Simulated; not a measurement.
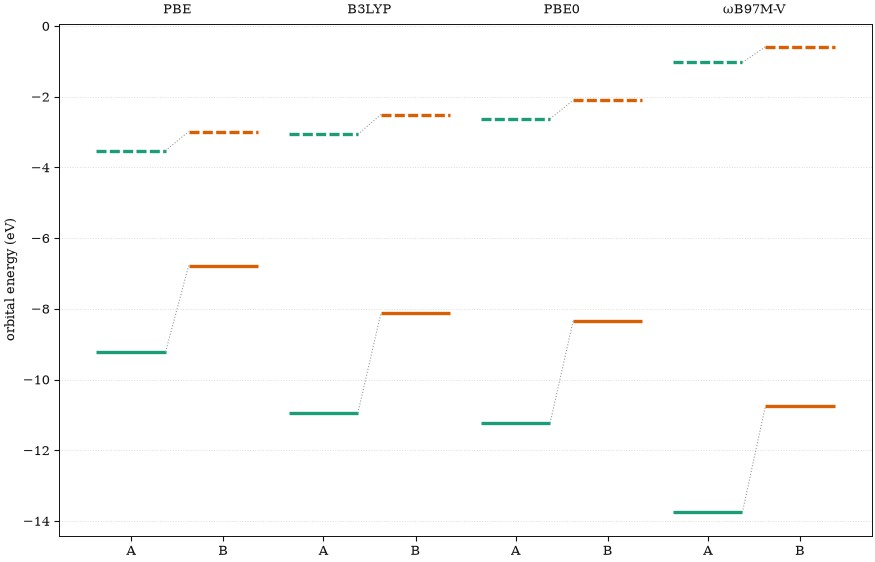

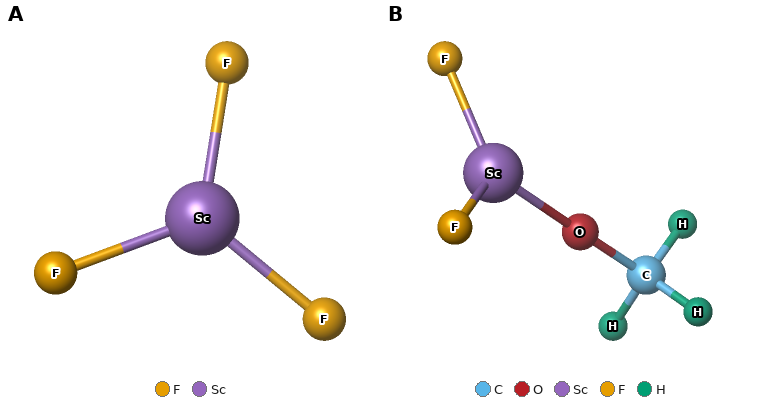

One change: A, ScF₃ (SMILES [F][Sc]([F])[F]), becomes B, CH₃F₂OSc (SMILES C[O][Sc]([F])[F]). F on Sc is replaced by CH₃O (bound through O). HOMO (solid) and LUMO (dashed) computed in def2-TZVPP at PBE0-D4/def2-TZVP geometries, both minima by their frequencies, gas phase.

Q: What does the change do to HOMO and LUMO?

A: PBE: the HOMO rises by 2.44 eV, the LUMO rises by 0.54 eV, and the separation goes from 5.69 to 3.79 eV. B3LYP: the HOMO rises by 2.83 eV, the LUMO rises by 0.56 eV, and the separation goes from 7.88 to 5.62 eV. PBE0: the HOMO rises by 2.89 eV, the LUMO rises by 0.53 eV, and the separation goes from 8.60 to 6.24 eV. ωB97M-V: the HOMO rises by 3.01 eV, the LUMO rises by 0.44 eV, and the separation goes from 12.72 to 10.15 eV.

Q: Do the functionals agree on the effect?

A: They agree on the direction for both levels; the HOMO shift lies between 2.44 and 3.01 eV and the LUMO shift between 0.44 and 0.56 eV, while the separations themselves differ by up to 7.0 eV between functionals.

Caveats: one conformer of each flexible molecule.
